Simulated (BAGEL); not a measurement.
# CH5NZn (SMILES [CH3][Zn][NH2]): HF/3-21G (density fitting with qzvpp-jkfit)

What is the vertical electron affinity of CH5NZn at HF/3-21G (density fitting with qzvpp-jkfit)? 

The calculation is run with BAGEL 1.2.2.

10 further runs of the same task are left out: 8 that didn't finish, 2 set aside as unsound or not needed.

## (1) The system as given

The species is CH5NZn (8 atoms), meant as a singlet with charge 0. SMILES: `[CH3][Zn][NH2]`. The shape comes from GFN2-xTB, which is rough for such elements, and wasn't checked as a minimum.

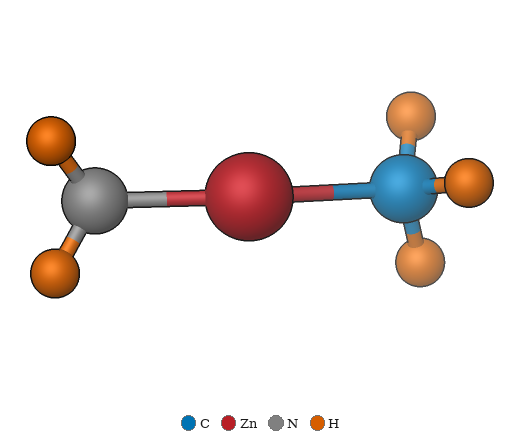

The structure, seen from a chosen angle (carbon blue, zinc red, nitrogen grey, hydrogen orange).

## (2) The energy at HF/3-21G (density fitting with qzvpp-jkfit)

The input, job.json:

```json
{ "bagel" : [

{
  "title" : "molecule",
  "basis" : "3-21g",
  "df_basis" : "qzvpp-jkfit",
  "angstrom" : true,
  "geometry" : [
    { "atom" : "C", "xyz" : [      -0.993490,       1.158990,      -0.680580 ] },
    { "atom" : "Zn", "xyz" : [       0.377180,      -0.158600,      -0.031950 ] },
    { "atom" : "N", "xyz" : [       1.168030,      -1.488160,       0.981010 ] },
    { "atom" : "H", "xyz" : [      -1.862080,       0.631980,      -1.063020 ] },
    { "atom" : "H", "xyz" : [      -0.635850,       1.812610,      -1.466640 ] },
    { "atom" : "H", "xyz" : [      -1.325000,       1.784740,       0.142020 ] },
    { "atom" : "H", "xyz" : [       2.012510,      -1.317100,       1.508580 ] },
    { "atom" : "H", "xyz" : [       1.258700,      -2.424470,       0.610570 ] }
  ]
},

{ "title" : "hf" },

{ "title" : "print", "file" : "orbitals.molden", "orbitals" : true }

]}
```

On the command line:

```sh
$ BAGEL_NUM_THREADS=1 BAGEL job.json > job.out
```

The log of the run:

```text
* using 1 threads per process

  ===============================================================
  ===============================================================

  *** Geometry ***

  { "atom" : "C", "xyz" : [     -1.877424,      2.190174,     -1.286110 ] },
  { "atom" : "Zn", "xyz" : [      0.712767,     -0.299711,     -0.060377 ] },
  { "atom" : "N", "xyz" : [      2.207257,     -2.812215,      1.853840 ] },
  { "atom" : "H", "xyz" : [     -3.518821,      1.194269,     -2.008817 ] },
  { "atom" : "H", "xyz" : [     -1.201582,      3.425336,     -2.771548 ] },
  { "atom" : "H", "xyz" : [     -2.503887,      3.372670,      0.268379 ] },
  { "atom" : "H", "xyz" : [      3.803093,     -2.488958,      2.850803 ] },
  { "atom" : "H", "xyz" : [      2.378598,     -4.581584,      1.153810 ] },

  Number of auxiliary basis functions:      506

  Since a DF basis is specified, we compute 2- and 3-index integrals:
    o Being stored without compression. Storage requirement is 0.012 GB

  Number of basis functions:       55
  Number of electrons      :       48

    * METHOD: MOLECULE                             0.16

  *** RHF ***

  === Nuclear Repulsion ===
   166.2353759211

      * DIIS with orbital gradients will be used.

  === RHF iteration (3-21g) ===
      0      -1863.55194156          0.02634536           0.04
      1      -1863.65569443          0.01492401           0.04
      2      -1863.69940752          0.00151905           0.04
      3      -1863.70037770          0.00051420           0.04
      4      -1863.70048861          0.00012400           0.04
      5      -1863.70050349          0.00002272           0.04
      6      -1863.70050397          0.00000964           0.04
      7      -1863.70050401          0.00000415           0.04
      8      -1863.70050402          0.00000133           0.04
      9      -1863.70050402          0.00000052           0.04
     10      -1863.70050402          0.00000018           0.04
     11      -1863.70050402          0.00000008           0.04
     12      -1863.70050402          0.00000002           0.04
     13      -1863.70050402          0.00000001           0.04
     14      -1863.70050402          0.00000000           0.04
    * SCF iteration converged.

    * Permanent dipole moment:
           (   -0.642665,     0.065683,     0.395895) a.u.

    * METHOD: HF                                   0.68

    * METHOD: PRINT                                0.01

  ===============================================================
```

Wall time 1 s (1 thread of Arm Neoverse V2, shared host).

## (3) The doublet anion, same level

The input, input.json:

```json
{ "bagel": [

{
  "title": "molecule",
  "basis": "3-21g",
  "df_basis": "qzvpp-jkfit",
  "angstrom": true,
  "geometry": [
    { "atom": "C", "xyz": [      -0.993490,       1.158990,      -0.680580 ] },
    { "atom": "Zn", "xyz": [       0.377180,      -0.158600,      -0.031950 ] },
    { "atom": "N", "xyz": [       1.168030,      -1.488160,       0.981010 ] },
    { "atom": "H", "xyz": [      -1.862080,       0.631980,      -1.063020 ] },
    { "atom": "H", "xyz": [      -0.635850,       1.812610,      -1.466640 ] },
    { "atom": "H", "xyz": [      -1.325000,       1.784740,       0.142020 ] },
    { "atom": "H", "xyz": [       2.012510,      -1.317100,       1.508580 ] },
    { "atom": "H", "xyz": [       1.258700,      -2.424470,       0.610570 ] }
  ]
},

{ "title": "uhf", "charge": -1, "nopen": 1 },

{ "title": "print", "file": "orbitals.molden", "orbitals": true }

]}
```

On the command line:

```sh
$ BAGEL_NUM_THREADS=1 BAGEL input.json > input.out
```

The log of the run:

```text
* using 1 threads per process

  ===============================================================
  ===============================================================

  *** Geometry ***

  { "atom" : "C", "xyz" : [     -1.877424,      2.190174,     -1.286110 ] },
  { "atom" : "Zn", "xyz" : [      0.712767,     -0.299711,     -0.060377 ] },
  { "atom" : "N", "xyz" : [      2.207257,     -2.812215,      1.853840 ] },
  { "atom" : "H", "xyz" : [     -3.518821,      1.194269,     -2.008817 ] },
  { "atom" : "H", "xyz" : [     -1.201582,      3.425336,     -2.771548 ] },
  { "atom" : "H", "xyz" : [     -2.503887,      3.372670,      0.268379 ] },
  { "atom" : "H", "xyz" : [      3.803093,     -2.488958,      2.850803 ] },
  { "atom" : "H", "xyz" : [      2.378598,     -4.581584,      1.153810 ] },

  Number of auxiliary basis functions:      506

  Since a DF basis is specified, we compute 2- and 3-index integrals:
    o Being stored without compression. Storage requirement is 0.012 GB

  Number of basis functions:       55
  Number of electrons      :       48

    * METHOD: MOLECULE                             0.17

  *** Open-shell HF ***

  === Nuclear Repulsion ===
   166.2353759211

      * DIIS with orbital gradients will be used.

  === UHF iteration (3-21g) ===
      0      -1863.40346274          0.05790598           0.08
      1      -1863.55594272          0.03505575           0.08
      2      -1863.60323481          0.02223939           0.08
      3      -1863.62988811          0.00149547           0.08
      4      -1863.63242236          0.00102947           0.08
      5      -1863.63409096          0.00051346           0.08
      6      -1863.63508352          0.00017883           0.08
      7      -1863.63519276          0.00009829           0.08
      8      -1863.63523333          0.00005595           0.08
      9      -1863.63524282          0.00003983           0.08
     10      -1863.63524868          0.00003331           0.08
     11      -1863.63525240          0.00002897           0.08
     12      -1863.63525711          0.00002376           0.08
     13      -1863.63526229          0.00001573           0.08
     14      -1863.63526525          0.00000790           0.08
     15      -1863.63526577          0.00000422           0.08
     16      -1863.63526593          0.00000208           0.08
     17      -1863.63526597          0.00000088           0.08
     18      -1863.63526597          0.00000044           0.08
     19      -1863.63526597          0.00000028           0.08
     20      -1863.63526597          0.00000019           0.08
     21      -1863.63526597          0.00000014           0.08
     22      -1863.63526597          0.00000011           0.08
     23      -1863.63526597          0.00000008           0.08
     24      -1863.63526597          0.00000006           0.08
     25      -1863.63526597          0.00000004           0.08
     26      -1863.63526597          0.00000003           0.08
     27      -1863.63526597          0.00000001           0.08
     28      -1863.63526597          0.00000001           0.08
    * SCF iteration converged.

    * S^2 (UHF) is 0.7537

    * Permanent dipole moment:
           (    1.307635,     0.483142,    -0.891532) a.u.

    * METHOD: UHF                                  2.47

    * METHOD: PRINT                                0.01

  ===============================================================
```

It took 2.8 s on 1 thread of Arm Neoverse V2, shared host.

## (4) Outcome

At HF/3-21G (density fitting with qzvpp-jkfit):

| quantity | value |
| --- | --- |
| singlet CH5NZn: total energy | -1863.70050 Eh |
| singlet CH5NZn: dipole moment | 1.93 D |
| singlet CH5NZn: HOMO energy | -9.44 eV |
| singlet CH5NZn: LUMO energy | 2.02 eV |
| singlet CH5NZn: HOMO–LUMO gap | 11.46 eV |
| doublet anion: total energy | -1863.63527 Eh |
| doublet anion: ⟨S²⟩ | 0.754 |
| vertical electron affinity (to the doublet anion) | -1.775 eV |

In words: The anion lies 1.78 eV (171 kJ/mol) above the neutral: the electron isn't bound at this level, and such a value depends on the basis. Without diffuse functions anions come out too high. Hartree–Fock misses the correlation that binds many anions.
